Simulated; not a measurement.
**Run report: ZnO, single-point calculation**

- system: ZnO (Pm-3m, 2 atoms in the cell)
- method: DFT, PBE, PAW with the program's default frozen-core files, scalar-relativistic, no spin polarisation

Its volume is 0.70 times that of the source entry. It belongs to a series of runs on one base structure; here: volume scaled by 0.7, to set the pressure.

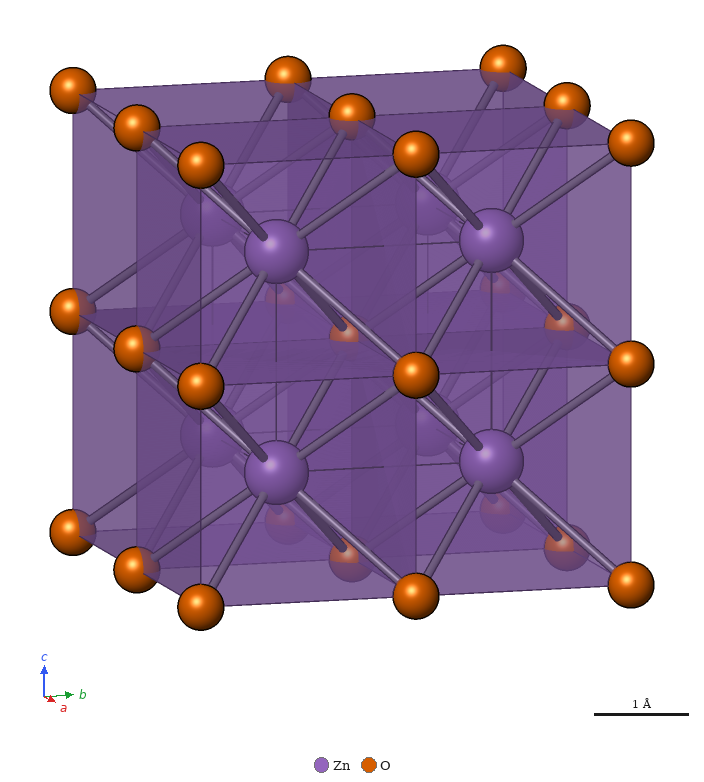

The input geometry (polyhedral view of the cell of the calculation, seen slightly off an axis; polyhedra are completed across the faces of the cell).

Input
```yaml
crystal:
  lattice:
    - [2.3871025746, 0.0, 0.0]
    - [0.0, 2.3871025746, 0.0]
    - [0.0, 0.0, 2.3871025746]
  atoms:
    - { symbol: Zn, position: [0.0, 0.0, 0.0] }
    - { symbol: O, position: [0.5, 0.5, 0.5] }
kpoints:
  mp_grid: { grid: [16, 16, 16] }
scf:
  occupations: { method: fermi_dirac, width: 0.1 }
hamiltonian:
  xc: pbe
  pseudopotentials: { kind: paw }
output:
  forces: true
  stress: true
  eigenvalues: true
```

Machine: 1 thread of Intel Xeon (Sapphire Rapids), 64 GiB of memory available, shared host.

Run as:
```bash
dft run input.yaml --threads 1 --pin off --max-ram 3584MiB --backend cpu --events-out ev --progress --plain --runs-dir out
```

The program's output
```
Engine: dft, x86_64-unknown-linux-gnu
Pseudopotentials: kind: paw
Pseudopotential: Zn, paw, valence charge 12, recommended cutoff 420 eV (normal), Zn.paw
Pseudopotential: O, paw, valence charge 6, recommended cutoff 420 eV (normal), O.paw
Functional definition: PBE
  parameter kappa = 0.804
  parameter beta = 0.06672455060314922
  exchange = pbe_x(kappa = kappa, mu = beta*pi^2/3)
  correlation = pbe_c(beta = beta)
Crystal: 2 atoms, lattice volume = 13.602 Å³
Basis set: ecut = 420 eV, 251 PW (Γ), exchange–correlation on 32×32×32 points (8 copies of the dense FFT grid, shifted against one another)
Bands: 13, of which v1, the nominal top of the filled ones, is band 9 counted from 1 (8 counted from 0)
Symmetry: 48 space group operations
Space group: Pm-3m (ITA 221), of the structure as read, at distance tolerance 2.4e-5 Å
k-points: 165 of 4096
Non-local potential: Zn, projectors of the file, l = 0: 2, l = 1: 2, l = 2: 3, l = 3: 1
Non-local potential: O, projectors of the file, l = 0: 2, l = 1: 2, l = 2: 1
PAW form: soft (Blöchl's): semilocal exchange-correlation on the pseudo side does not see the compensation charge
PAW one-centre angular grid: Zn, 590 points (default); XC on 64 Gauss nodes
PAW one-centre angular grid: O, 110 points (default); XC on 64 Gauss nodes
Initial density: superposition of atomic densities (neutral atoms: chi_scale 0, normalization atom), corrected by the library's trained network
Initial wavefunctions: pseudopotential atomic-orbital guess
Functional: x = pbe(κ = 0.804, μ = 0.2195149727645171), c = pbe(β = 0.06672455060314922)
SCF iter   1: F=—  HF=-3883.718507 eV  |F-HF|=—  |Δ(HF+E_count)|=         —  Δρ=6.36e-3  dr2=2.79e-3  ethr=1.77e-3  ⟨swp⟩=5.3  Hψ=12015  notcnv=0
preconditioner: auto → none  [insulator: Δε(μ)=1.725 eV  Ē_g=19.933 eV  σ=0.100 eV  W_gap=1.00  n_scr=6 (ndim 8)  ℏωp=42.7 eV  f_vac=0.000  D(μ)=0.00/eV (n_scr^D=0)  ε∞_Penn≈5.6]
SCF iter   2: F=—  HF=-3883.718385 eV  |F-HF|=—  |Δ(HF+E_count)|=   1.21e-4  Δρ=2.41e-3  dr2=3.38e-4  ethr=1.55e-5  ⟨swp⟩=2.3  Hψ=4925  notcnv=0
SCF iter   3: F=—  HF=-3883.718405 eV  |F-HF|=—  |Δ(HF+E_count)|=   1.95e-5  Δρ=9.36e-4  dr2=3.10e-5  ethr=1.88e-6  ⟨swp⟩=2.3  Hψ=3040  notcnv=0
SCF iter   4: F=—  HF=-3883.718397 eV  |F-HF|=—  |Δ(HF+E_count)|=   8.03e-6  Δρ=7.76e-4  dr2=3.79e-5  ethr=1.72e-7  ⟨swp⟩=2.0  Hψ=3491  notcnv=0
SCF iter   5: F=—  HF=-3883.718383 eV  |F-HF|=—  |Δ(HF+E_count)|=   1.41e-5  Δρ=7.19e-5  dr2=3.50e-7  ethr=1.72e-7  ⟨swp⟩=2.0  Hψ=3315  notcnv=0
SCF iter   6: F=-3883.718382 eV  HF=-3883.718382 eV  |F-HF|=2.79e-10  |Δ(HF+E_count)|=   1.71e-7  Δρ=6.97e-6  dr2=2.99e-9  ethr=5.56e-10  ⟨swp⟩=6.0  Hψ=10902  notcnv=0
SCF 1 converged in 6 iterations: F = -3883.718382 eV  dr2 = 2.99e-9
  greatest PAW one-centre occupation: 0.993 electrons in one spin orbital (limit 2), on the Zn atom at site 0 (counted from 0), in its partial waves of l = 2
```

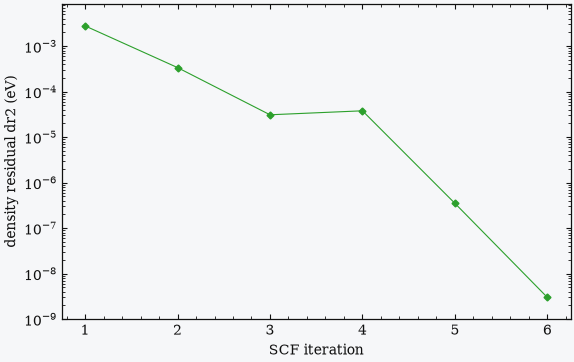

Convergence of the self-consistent field: density residual dr2 against the SCF iteration. The residual falls almost steadily, with no more than small rises.

```
SCF converged after 6 iterations
Free energy (F): -3883.718382 eV
Harris-Foulkes:  -3883.718382 eV  (|F-HF|=2.79e-10)
Internal energy: -3883.718381 eV  (E = F + TS)
E sigma→0 (E₀):  -3883.718381 eV
Entropy (-TS):   -0.000002 eV (-0.001 meV/atom)
Fermi energy:    18.850311 eV
--- Per-component energies (eV) ---
  E_band       = 190.327429
  E_kinetic    = 319.890048
  E_local      = -1351.663582  (includes V_loc(G=0)·N_el)
  E_nonlocal   = 671.628012
  E_hartree    = 572.162265
  E_xc         = -214.635268
  E_vxc        = -151.419336  (∫ρ·V_xc dr)
  E_paw        = -1992.421681  (= ΣΔE_a)
  E_vpaw       = -442.432186  (= ΣTr[D̂ρ^β])
  E_aug_tail   = 0.002185  (compensation charges beyond the density's cutoff)
  E_ewald      = -1888.680359
  E_smearing   = -0.000002  (= −TS)
  E_closure    = -0.000000  (closes the sum)
  Σ components = -3883.718382   (vs F -3883.718382, Δ=0.00e0)
--- Forces (eV/Å), atoms counted from 1 ---
  atom   1  Zn    -0.00000000     0.00000000     0.00000000
  atom   2  O      0.00000000     0.00000000     0.00000000
  max |Σ_I F_I| component: 4.83e-30 eV/Å
--- Stress (GPa, compression-positive) ---
      128.076636       0.000000      -0.000000
        0.000000     128.076636       0.000000
       -0.000000       0.000000     128.076636
  P = ⅓ Tr σ = 128.0766 GPa (1280.766 kbar)
--- Band table (eV; the first three rows and the last of 165) ---
  k-point 0: bands = ["-4.4352", "9.8882", "9.8882", "12.0561", "12.0561", "12.0561", "15.4590", "15.4590", "15.4590", "19.4929", "33.5840", "33.5841", "40.5334"]
  k-point 1: bands = ["-4.3677", "9.8833", "9.8999", "11.9766", "11.9766", "12.0589", "15.0197", "15.5690", "15.5690", "19.8771", "33.4836", "33.6295", "40.4049"]
  k-point 2: bands = ["-4.1689", "9.8235", "9.9336", "11.7715", "11.7715", "12.0668", "14.1035", "15.8631", "15.8631", "20.6906", "33.1257", "33.7660", "40.0194"]
  k-point 164: bands = ["1.1574", "8.0357", "8.0357", "8.0357", "12.5911", "12.5911", "16.4232", "16.4232", "16.4232", "23.5001", "23.5001", "23.5001", "32.4166"]
```

Key numbers

| quantity | value |
| --- | --- |
| outcome | converged |
| space group (tolerance 0.01 Å) | Pm-3m (221) |
| electrons treated | 18 |
| free energy | −3883.7184 eV |
| Fermi energy | 18.850 eV |
| pressure | 128.08 GPa |
| largest force (length of the vector) | under 0.001 eV/Å |
| wall time | 1.6 s |
| peak memory | 0.36 GiB |

Remarks

The cell is under a pressure of 128 GPa at this level, so it is not at its equilibrium volume.
